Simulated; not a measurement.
**TiSeS monolayer, Janus: phonon inputs changed**

Wanted: the effect of changed and faulty phonon settings on TiSeS monolayer, Janus.

Program: an electronic-structure code. Level of theory: DFT LDA, scalar-relativistic, plane waves, PAW. Results are calculated unless marked as measured.

## Step 1: The starting structure

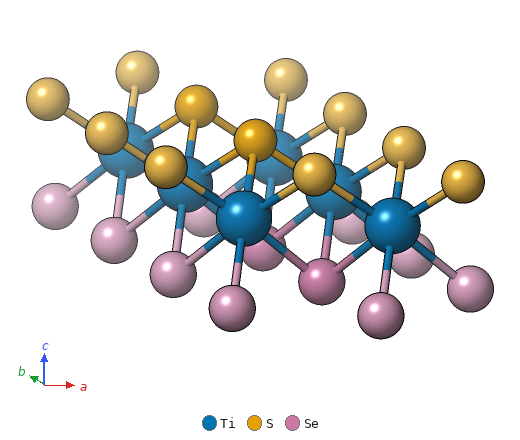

Start, viewed slightly off an axis; titanium blue, sulfur orange, selenium pink. 1×2×1 cells are drawn. Some periodic images of atoms are drawn too.

The cell holds 3 atoms: 1 Ti, 1 S and 1 Se. Cell: a = 3.372 Å, b = 3.372 Å, c = 30.000 Å, α = 90.0°, β = 90.0°, γ = 120.0°. Vacuum lies along c.

## Step 2: Zone-centre response

The cell comes from relaxations at this level that are not shown. The zone centre comes first: it holds the modes that light can see, as far as symmetry allows. No field response is asked, since the mesh shows no gap.

Contents of input.yaml:

```yaml
crystal:
  lattice:
    - [3.3719743376, 0.0, 0.0]
    - [-1.6859871688, 2.9202154373, 0.0]
    - [0.0, 0.0, 30.0]
  atoms:
    - { symbol: Ti, position: [0.0, 0.0, 0.3353054908] }
    - { symbol: S, position: [0.3333333333, 0.6666666667, 0.3799585079] }
    - { symbol: Se, position: [0.6666666667, 0.3333333333, 0.281402668] }
  periodic: [true, true, false]
kpoints:
  mp_grid: { grid: [18, 18, 1] }
hamiltonian:
  xc: lda
scf:
  occupations: { method: methfessel_paxton, width: 0.15 }
output:
  eigenvalues: true
phonons:
  method: dfpt
```

Started as:

```console
$ dft run input.yaml --threads 8 --pin off --max-ram 14336MiB --backend cpu --events-out ev --progress --plain --runs-dir out
```

Numbers of over 12 decimals in the logs are rounded to 6 here.

Log:

```text
Engine: dft, aarch64-unknown-linux-gnu
Pseudopotentials: kind: paw
Pseudopotential: Ti, paw, valence charge 12, recommended cutoff 420 eV (normal), Ti.paw
Pseudopotential: S, paw, valence charge 6, recommended cutoff 420 eV (normal), S.paw
Pseudopotential: Se, paw, valence charge 16, recommended cutoff 420 eV (normal), Se.paw
Functional definition: SPW92
  exchange = slater_x
  correlation = pw_c
Crystal: 3 atoms, lattice volume = 295.407 Å³
Basis set: ecut = 420 eV, 5825 PW (Γ), exchange–correlation on 48×48×432 points (8 copies of the dense FFT grid, shifted against one another)
Bands: 21, of which v1, the nominal top of the filled ones, is band 17 counted from 1 (16 counted from 0)
Symmetry: 6 space group operations
k-points: 91 of 324 (irreducible under 2 space group operations, time reversal used)
Non-local potential: Ti, projectors of the file, l = 0: 3, l = 1: 2, l = 2: 3, l = 3: 1
Non-local potential: S, projectors of the file, l = 0: 2, l = 1: 2, l = 2: 2
Non-local potential: Se, projectors of the file, l = 0: 2, l = 1: 2, l = 2: 3, l = 3: 1
PAW form: soft (Blöchl's): semilocal exchange-correlation on the pseudo side does not see the compensation charge
PAW frozen core: Ti, regenerated for the run's functional, and the local potential with it (the file was generated under x = pbe(κ = 0.804, μ = 0.219515), c = pbe(β = 0.066725))
PAW frozen core: S, regenerated for the run's functional, and the local potential with it (the file was generated under x = pbe(κ = 0.804, μ = 0.219515), c = pbe(β = 0.066725))
PAW frozen core: Se, regenerated for the run's functional, and the local potential with it (the file was generated under x = pbe(κ = 0.804, μ = 0.219515), c = pbe(β = 0.066725))
PAW one-centre angular grid: Ti, 590 points (default); XC on 64 Gauss nodes
PAW one-centre angular grid: S, 110 points (default); XC on 64 Gauss nodes
PAW one-centre angular grid: Se, 590 points (default); XC on 64 Gauss nodes
Initial density: superposition of atomic densities (neutral atoms: chi_scale 0, normalization atom), corrected by the library's trained network
Initial wavefunctions: pseudopotential atomic-orbital guess
Functional: x = slater, c = lda
SCF iter   1: F=—  HF=-8706.755974 eV  |F-HF|=—  |Δ(HF+E_count)|=         —  Δρ=3.95e-3  dr2=3.03e-1  ethr=1.77e-3  ⟨swp⟩=10.4  Hψ=12662  notcnv=0
preconditioner: auto → LDOS  [metal: Δε(μ)=0.053 eV  Ē_g=7.064 eV  σ=0.150 eV  W_gap=0.29  n_scr=18 (ndim 8)  ℏωp=8.6 eV  f_vac=0.775  D(μ)=0.93/eV (n_scr^D=6)  β→1.0]
SCF iter   2: F=—  HF=-8706.755595 eV  |F-HF|=—  |Δ(HF+E_count)|=   3.80e-4  S|Δr|=    0.00e0  Δρ=3.16e-3  dr2=3.24e-1  ethr=8.92e-4  ⟨swp⟩=2.3  Hψ=3190  notcnv=0
SCF iter   3: F=—  HF=-8706.730886 eV  |F-HF|=—  |Δ(HF+E_count)|=   2.47e-2  S|Δr|=    0.00e0  Δρ=1.14e-3  dr2=1.46e-2  ethr=8.92e-4  ⟨swp⟩=2.3  Hψ=2623  notcnv=0
SCF iter   4: F=—  HF=-8706.729272 eV  |F-HF|=—  |Δ(HF+E_count)|=   1.61e-3  S|Δr|=    0.00e0  Δρ=2.28e-4  dr2=1.48e-4  ethr=4.30e-5  ⟨swp⟩=2.5  Hψ=3204  notcnv=0
SCF iter   5: F=—  HF=-8706.729339 eV  |F-HF|=—  |Δ(HF+E_count)|=   6.76e-5  S|Δr|=    0.00e0  Δρ=6.19e-5  dr2=2.42e-5  ethr=4.35e-7  ⟨swp⟩=3.4  Hψ=4126  notcnv=0
SCF iter   6: F=—  HF=-8706.729341 eV  |F-HF|=—  |Δ(HF+E_count)|=   1.87e-6  S|Δr|=    0.00e0  Δρ=1.86e-5  dr2=1.10e-6  ethr=7.12e-8  ⟨swp⟩=2.8  Hψ=3331  notcnv=0
SCF iter   7: F=—  HF=-8706.729340 eV  |F-HF|=—  |Δ(HF+E_count)|=   1.58e-6  S|Δr|=    0.00e0  Δρ=7.84e-6  dr2=2.52e-7  ethr=3.24e-9  ⟨swp⟩=3.6  Hψ=4167  notcnv=0
SCF iter   8: F=—  HF=-8706.729340 eV  |F-HF|=—  |Δ(HF+E_count)|=   1.10e-7  S|Δr|=    0.00e0  Δρ=2.37e-6  dr2=2.60e-8  ethr=7.40e-10  ⟨swp⟩=2.9  Hψ=3081  notcnv=0
SCF iter   9: F=—  HF=-8706.729340 eV  |F-HF|=—  |Δ(HF+E_count)|=   4.11e-8  S|Δr|=    0.00e0  Δρ=4.70e-7  dr2=1.02e-9  ethr=7.65e-11  ⟨swp⟩=2.6  Hψ=2957  notcnv=0
SCF iter  10: F=—  HF=-8706.729340 eV  |F-HF|=—  |Δ(HF+E_count)|=   3.66e-9  S|Δr|=    0.00e0  Δρ=1.32e-7  dr2=6.21e-11  ethr=2.99e-12  ⟨swp⟩=3.6  Hψ=4016  notcnv=0
SCF iter  11: F=-8706.729340 eV  HF=-8706.729340 eV  |F-HF|=5.89e-10  |Δ(HF+E_count)|=   1.08e-9  S|Δr|=    0.00e0  Δρ=2.96e-8  dr2=1.38e-12  ethr=1.00e-12  ⟨swp⟩=13.0  Hψ=13730  notcnv=0
SCF 1 converged in 11 iterations: F = -8706.729340 eV  dr2 = 1.38e-12
  greatest PAW one-centre occupation: 1.000 electrons in one spin orbital (limit 2), on the Se atom at site 2 (counted from 0), in its partial waves of l = 2
DFPT response loops at Γ: preconditioner auto → none (partly filled bands, converged f_vac=0.774); β = 0.50; Broyden in place of MSR1
SCF converged after 11 iterations
Stability not checked: this state was not tested for a lower state beside it, because cold or Methfessel-Paxton smearing, or corrected tetrahedra, fill the levels in a way that the test cannot read (fill_not_monotonic; see scf.lower_state_search)
Free energy (F): -8706.729340 eV
Harris-Foulkes:  -8706.729340 eV  (|F-HF|=5.89e-10)
Internal energy: -8706.729786 eV  (E = F + TS)
E sigma→0 (E₀):  -8706.729451 eV
Entropy (-TS):   0.000446 eV (0.149 meV/atom)
Fermi energy:    -5.592138 eV
--- Per-component energies (eV) ---
  E_band       = -1063.972778
  E_kinetic    = 500.872924
  E_local      = -68080.727748  (includes V_loc(G=0)·N_el)
  E_nonlocal   = -549.414261
  E_hartree    = 33668.589671
  E_xc         = -298.078159
  E_vxc        = -309.867850  (∫ρ·V_xc dr)
  E_paw        = -3393.784401  (= ΣΔE_a)
  E_vpaw       = 37.985251  (= ΣTr[D̂ρ^β])
  E_aug_tail   = -0.000475  (compensation charges beyond the density's cutoff)
  E_ewald      = 29443.116154
  E_core_change = 2.696510  (= ΣΔE_core)
  E_smearing   = 0.000446  (= −TS)
  E_closure    = -0.000000  (closes the sum)
  Σ components = -8706.729340   (vs F -8706.729340, Δ=0.00e0)
--- Band table (eV; the first three rows and the last of 91) ---
  k-point 0: bands = [... 13 lower, -8.2759, -7.3342, -5.1323, -5.1323, -5.0073, -5.0073, -4.6268, -1.7258]
  k-point 1: bands = [... 13 lower, -8.2651, -7.1979, -5.6075, -5.4578, -4.9201, -4.6939, -4.4517, -1.9274]
  k-point 2: bands = [... 13 lower, -8.2371, -6.9798, -6.3434, -5.8175, -4.9610, -4.3741, -4.2298, -2.3257]
  k-point 90: bands = [... 13 lower, -8.8755, -8.5435, -8.1699, -7.5362, -4.6460, -4.1373, -3.7816, -2.7493]
--- Phonons (Γ-DFPT): 6 representative perturbations + reference, on 91 of 324 k-points (Σ response iterations 36) ---
  k mesh reduced under 2 symmetry operations, with k and −k counted as one. Each operation leaves every solved perturbation unchanged. A smaller set is not used because it would not reduce the number of displacements times k-points to solve
  ASR residual: 2.307e-5 → 0.000e0 eV/Å²; symmetrization residual: 7.794e-6 eV/Å²
  ASR residual per site (eV/Å²): 2.31e-5 4.45e-6 1.83e-5
  Γ frequencies (cm⁻¹): 0.00 0.00 0.00 134.94 134.94 240.84 240.84 250.44 377.39
  non-analytic LO–TO correction: not included (Born effective charges unavailable; polar crystals: no LO–TO splitting at Γ)
```

Wall time 75 s (8 threads of Arm Neoverse V2, shared host); peak memory 2.3 GiB; 9.2 min of CPU time.

This step gave:

| Property | Result |
| --- | --- |
| gap on the k-mesh | 0 eV |
| sum-rule residual before enforcement | 2.31e-5 eV/Å² |
| point group | 3m |
| area per atom | 3.282 Å² |
| highest optical mode at the zone centre (no LO-TO term) | 377.4 cm⁻¹ |
| lowest optical zone-centre mode | 134.9 cm⁻¹ |

Patterns of degenerate modes are one choice out of their space. The modes at Γ (shares of kinetic energy by element, %):

```csv
mode,frequency (cm⁻¹),symmetry,Ti %,S %,Se %
1,0.0,acoustic,30,20,50
2,0.0,acoustic,30,20,50
3,0.0,acoustic,30,20,50
4,134.9,E,47,6,47
5,134.9,E,47,6,47
6,240.8,E,23,74,3
7,240.8,E,23,74,3
8,250.4,A1,15,37,48
9,377.4,A1,55,43,3
```

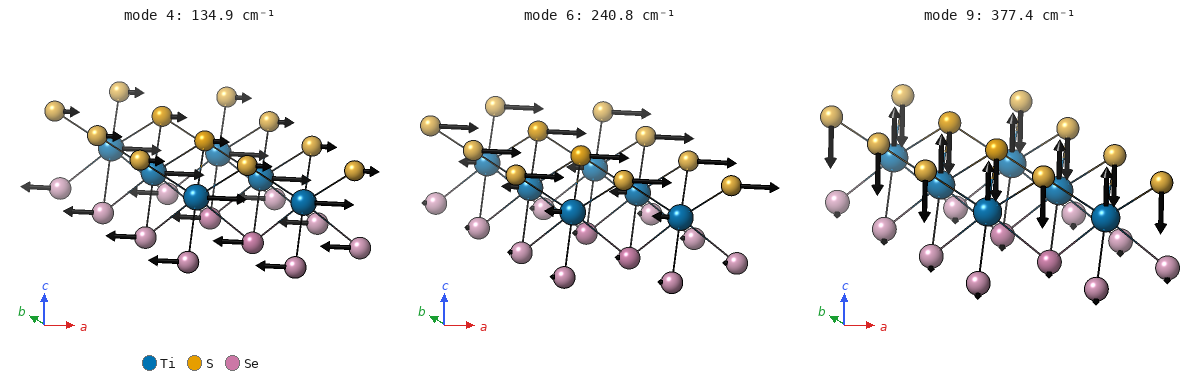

Displacement patterns of modes 4, 6 and 9 at Γ; arrows are exaggerated. 1×2×1 cells are drawn. Some periodic images of atoms are drawn too.

Before it was imposed, the acoustic sum rule was missed by 2.3e-5 eV/Å². Small misses are needed for a sound result but don't prove that mesh and cutoff are converged. The lowest optical mode is real, 135 cm⁻¹.

## Step 3: Phonons on a q mesh

Stability and thermal properties need the whole zone. Linear response on a 6×6×1 q mesh gives force constants as far as a supercell of that size would.

input.yaml: that of step 2 with these lines changed.

```diff
@@ -20 +20,10 @@
   method: dfpt
+  qmesh: [6, 6, 1]
+  temperatures: { t_max: 1000, t_step: 50 }
+  qpath:
+    path:
+      - [0.0, 0.0, 0.0]
+      - [0.5, 0.0, 0.0]
+      - [0.33333333, 0.33333333, 0.0]
+      - [0.0, 0.0, 0.0]
+    npoints: 10
```

Log:

```text
[...]
Crystal: 3 atoms, lattice volume = 295.407 Å³
Basis set: ecut = 420 eV, 5825 PW (Γ), exchange–correlation on 48×48×432 points (8 copies of the dense FFT grid, shifted against one another)
Bands: 21, of which v1, the nominal top of the filled ones, is band 17 counted from 1 (16 counted from 0)
Symmetry: 6 space group operations
k-points: 37 of 324 (time reversal used)
[...]
SCF iter   1: F=—  HF=-8706.755802 eV  |F-HF|=—  |Δ(HF+E_count)|=         —  Δρ=3.95e-3  dr2=3.03e-1  ethr=1.77e-3  ⟨swp⟩=10.5  Hψ=5163  notcnv=0
[...]
SCF iter  11: F=-8706.729340 eV  HF=-8706.729340 eV  |F-HF|=5.02e-10  |Δ(HF+E_count)|=   1.04e-9  S|Δr|=    0.00e0  Δρ=2.74e-8  dr2=1.56e-12  ethr=1.00e-12  ⟨swp⟩=12.7  Hψ=5518  notcnv=0
SCF 1 converged in 11 iterations: F = -8706.729340 eV  dr2 = 1.56e-12
[...]
phonons: the bands overlap, so this run is a metal and interpolates without the dipole-dipole term. If the crystal is really an insulator or semiconductor, its LO-TO splitting is missing
NSCF: frozen V_eff on 37 k-points
WARN: eigensolver did not converge in 37 slots of this pass, the one above among them; of largest residual over every band (k=6): 1 band(s) unlocked (lowest unlocked band 20, counted from 0; max residual 1.69e-1 eV among the unlocked bands, 1.69e-1 eV over every band); of lowest unlocked band (k=0): band 20
[...]
DFPT response loops at q = (0, 0, 0) (fractional): preconditioner auto → none (partly filled bands, converged f_vac=0.774); β = 0.50; Broyden in place of MSR1
[...]
SCF converged after 11 iterations
[...]
Free energy (F): -8706.729340 eV
[...]
Internal energy: -8706.729786 eV  (E = F + TS)
E sigma→0 (E₀):  -8706.729451 eV
Entropy (-TS):   0.000446 eV (0.149 meV/atom)
Fermi energy:    -5.592139 eV
[...]
--- Band table (eV; the first three rows and the last of 37) ---
  k-point 0: bands = [... 13 lower, -8.2759, -7.3342, -5.1323, -5.1323, -5.0073, -5.0073, -4.6268, -1.7258]
  k-point 1: bands = [... 13 lower, -8.2651, -7.1979, -5.6075, -5.4578, -4.9201, -4.6939, -4.4517, -1.9274]
  k-point 2: bands = [... 13 lower, -8.2371, -6.9798, -6.3434, -5.8175, -4.9610, -4.3741, -4.2298, -2.3257]
  k-point 36: bands = [... 13 lower, -9.8451, -8.5055, -8.1422, -8.0006, -4.3508, -4.0539, -3.9768, -2.4117]
--- Phonons (Γ-DFPT): 6 representative perturbations + reference (Σ response iterations 37) ---
  ASR residual: 2.909e-5 → 0.000e0 eV/Å²; symmetrization residual: 2.334e-5 eV/Å²
  ASR residual per site (eV/Å²): 1.97e-5 8.32e-6 2.91e-5
  Γ frequencies (cm⁻¹): 0.00 0.00 0.00 134.94 134.94 240.84 240.84 250.44 377.39
--- Phonons (arbitrary-q DFPT): 7 irreducible q on the 6×6×1 mesh ---
  q = [0.0000, 0.0000, 0.0000] (star 1, of the zone-centre solve; hermiticity 3.03e-6, symmetrization 2.07e-12): -0.00 -0.00 0.00 134.94 134.94 240.84 240.84 250.44 377.39
  q = [0.0000, 0.1667, 0.0000] (star 6, 9 solved perturbations on 171 of 324 k-point pairs; hermiticity 1.96e-6, symmetrization 3.62e-9): 25.30 60.78 95.57 141.86 175.74 243.43 249.10 290.14 366.57
[...]
q = [0.1667, 0.1667, 0.0000] (star 6, 6 solved perturbations in 1485 linear systems a pass and spin channel, the states on 324 of 324 k-point pairs; hermiticity 9.05e-7, symmetrization 2.61e-9): 61.44 98.33 144.06 167.78 211.01 235.37 268.18 321.13 355.50
[...]
sum rule: each row above includes the acoustic sum rule's correction from the zone centre's row sums; it moved no ω² by more than (0.33 cm⁻¹)²
  mesh force constants: q→R imaginary residual 2.87e-18; ASR residual 2.909e-5 → 0.000e0 eV/Å²; symmetrization residual 5.329e-15 eV/Å²
  interpolated dispersion: 31 rows × 9 modes
  density of states and harmonic sums: on the 24×24×1 q-mesh, interpolated from the force constants of a 6×6×1 supercell (no non-analytic term)
  largest difference from the sums on the solved wave vectors: F 4.39e-2 eV, S 5.65e-5 and C_V 1.27e-5 eV/K
  zero-point energy: 0.114743 eV/cell   skipped modes (ω ≤ 0): 5, of them read as no rigid motion or as one in doubt: 2 (1.562e-2 modes/cell left out, lowest -65.31 cm⁻¹)   left out of the sums: 2.31e-3 of the cell's modes: C_V's classical limit lies that fraction below 3 k_B per atom; for a crystal, a wire or a layer, F and S can be off by more, and a phonons.interpolated_qmesh denser along its periods is the remedy for the sampling
```

Run time: 15 min. Hardware: 8 threads; peak memory 4.3 GiB; 1.9 h of CPU time.

This step gave:

- sum-rule residual before enforcement: 2.91e-5 eV/Å²
- lowest frequency on the path: -65.31 cm⁻¹
- highest frequency on the path or at a solved wavevector: 377.4 cm⁻¹
- lowest mode on the q mesh (acoustic modes at Γ apart): -65.31 cm⁻¹

Frequencies (cm⁻¹) solved at each irreducible wavevector; negative means imaginary. Frequencies by wavevector, by row:

```csv
q in reciprocal lattice units,star,mode 1,mode 2,mode 3,mode 4,mode 5,mode 6,mode 7,mode 8,mode 9
0 0 0,1,0,0,0,134.9,134.9,240.8,240.8,250.4,377.4
0 0.1667 0,6,25.3,60.8,95.6,141.9,175.7,243.4,249.1,290.1,366.6
0 0.3333 0,6,76.8,101.7,124.2,155.8,214.9,237.5,240.3,311.2,359.1
0 -0.5 0,3,-65.3,104.4,133.3,167.3,212.4,230.2,233.4,316,362.2
0.1667 0.1667 0,6,61.4,98.3,144.1,167.8,211,235.4,268.2,321.1,355.5
0.1667 0.3333 0,12,94.9,133.7,164.1,188.8,214.8,232.2,284.8,313.9,355.2
0.3333 0.3333 0,2,99.1,150,165,211.8,214.5,227.4,311.3,313.3,343.4
```

Symmetry leaves 7 wavevectors to solve. The lowest mode among them, the acoustic zeros apart, lies at q = (0, -0.5, 0) and is imaginary, 65.3i cm⁻¹, so the energy falls along it.

## Step 4: Test: a supercell key

The change under test: a supercell key. Against the base run the input also has no q mesh and a cap on SCF iterations.

input.yaml, the sections that differ from step 3:

```yaml
scf:
  occupations: { method: methfessel_paxton, width: 0.15 }
  max_iter: 100
phonons:
  method: dfpt
  supercell: [2, 2, 2]
# crystal, kpoints, hamiltonian, output: as in step 3
```

Log:

```text
Error: invalid value for `phonons.supercell`: set with method: dfpt — a finite-displacement knob: the key is read under method: fd alone, which displaces atoms in that supercell; dfpt displaces nothing. How far the force constants reach is set under fd by supercell's repeats or qmesh's divisions, and under dfpt by the divisions of qmesh, the mesh of wave vectors that it solves, the costly one; without qmesh dfpt forms no density of states and no thermodynamic sums. Remove supercell
```

It took 0.01 s on 8 threads; peak memory 0.09 GiB.

The program refused the input before any cycle.

The program's message: “Error: invalid value for `phonons.supercell`: set with method: dfpt — a finite-displacement knob: the key is read under method: fd alone, which displaces atoms in that supercell; dfpt displaces nothin …”

The fault put into the input: a supercell asked of linear response.

## Step 5: Test: a typed displacement of 0.08 Å

The change under test: a typed displacement of 0.08 Å. A short step drowns in force noise and a long one picks up anharmonic terms. Against the base run the input also has finite displacements, to which this key belongs, in place of linear response, in a 2×2×1 supercell.

input.yaml, the sections that differ from step 4:

```yaml
scf:
  occupations: { method: methfessel_paxton, width: 0.15 }
phonons:
  method: fd
  supercell: [2, 2, 1]
  temperatures: { t_max: 1000, t_step: 50 }
  qpath:
    path:
      - [0.0, 0.0, 0.0]
      - [0.5, 0.0, 0.0]
      - [0.33333333, 0.33333333, 0.0]
      - [0.0, 0.0, 0.0]
    npoints: 10
  amplitude: 0.08
# crystal, kpoints, hamiltonian, output: as in step 4
```

Log:

```text
Engine: dft, aarch64-unknown-linux-gnu
Pseudopotentials: kind: paw
Pseudopotential: Ti, paw, valence charge 12, recommended cutoff 420 eV (normal), Ti.paw
Pseudopotential: S, paw, valence charge 6, recommended cutoff 420 eV (normal), S.paw
Pseudopotential: Se, paw, valence charge 16, recommended cutoff 420 eV (normal), Se.paw
Functional definition: SPW92
  exchange = slater_x
  correlation = pw_c
Crystal: 12 atoms, lattice volume = 1181.627 Å³
Basis set: ecut = 420 eV, 23177 PW (Γ)
Bands: 84, of which v1, the nominal top of the filled ones, is band 68 counted from 1 (67 counted from 0)
Symmetry: 24 space group operations
k-points: 12 of 81 (time reversal used)
Non-local potential: Ti, projectors of the file, l = 0: 3, l = 1: 2, l = 2: 3, l = 3: 1
Non-local potential: S, projectors of the file, l = 0: 2, l = 1: 2, l = 2: 2
Non-local potential: Se, projectors of the file, l = 0: 2, l = 1: 2, l = 2: 3, l = 3: 1
PAW form: soft (Blöchl's): semilocal exchange-correlation on the pseudo side does not see the compensation charge
PAW frozen core: Ti, regenerated for the run's functional, and the local potential with it (the file was generated under x = pbe(κ = 0.804, μ = 0.219515), c = pbe(β = 0.066725))
PAW frozen core: S, regenerated for the run's functional, and the local potential with it (the file was generated under x = pbe(κ = 0.804, μ = 0.219515), c = pbe(β = 0.066725))
PAW frozen core: Se, regenerated for the run's functional, and the local potential with it (the file was generated under x = pbe(κ = 0.804, μ = 0.219515), c = pbe(β = 0.066725))
PAW one-centre angular grid: Ti, 590 points (default); XC on 64 Gauss nodes
PAW one-centre angular grid: S, 110 points (default); XC on 64 Gauss nodes
PAW one-centre angular grid: Se, 590 points (default); XC on 64 Gauss nodes
Initial density: handed on by an earlier stage of this run
Initial wavefunctions: those handed on with the density
Functional: x = slater, c = lda
SCF iter   1: F=—  HF=-34826.917463 eV  |F-HF|=—  |Δ(HF+E_count)|=         —  Δρ=8.64e-8  dr2=1.21e-10  ethr=7.35e-12  ⟨swp⟩=3.2  Hψ=2576  notcnv=0
preconditioner: auto → LDOS  [metal: Δε(μ)=0.087 eV  Ē_g=7.094 eV  σ=0.150 eV  W_gap=0.41  n_scr=126 (ndim 8)  ℏωp=8.6 eV  f_vac=0.774  D(μ)=3.74/eV (n_scr^D=6)  β→1.0]
SCF iter   2: F=-34826.917463 eV  HF=-34826.917463 eV  |F-HF|=2.98e-10  |Δ(HF+E_count)|=  1.75e-10  S|Δr|=    0.00e0  Δρ=6.21e-8  dr2=1.17e-10  ethr=1.00e-12  ⟨swp⟩=6.2  Hψ=3718  notcnv=0
SCF 1 converged in 2 iterations: F = -34826.917463 eV  dr2 = 1.17e-10
[...]
phonons: the bands overlap, so this run is a metal and interpolates without the dipole-dipole term. If the crystal is really an insulator or semiconductor, its LO-TO splitting is missing
Symmetry: 2 space group operations
k-points: 25 of 81 (time reversal used)
[...]
SCF 2 converged in 10 iterations: F = -34826.888687 eV  dr2 = 1.12e-11
[...]
SCF 3 converged in 9 iterations: F = -34826.891966 eV  dr2 = 5.15e-11
[...]
```

Wall time 99 s (8 threads); peak memory 4.9 GiB.

The run was cut off at the time limit after its SCF cycle had converged; no result of it is taken.

The program's message: “Warning: RAYON”

(Continued in part 2 of 2.)

[Logs are printed without paths, hosts, clocks, repeated set-up lines and the standing remarks that a program may print on its own settings, such as how far it seeks lower states.]

[Hosts, paths, dates, database ids (printed as entryN), source tags and the programs' standing remarks are cut or masked in the printed files.]
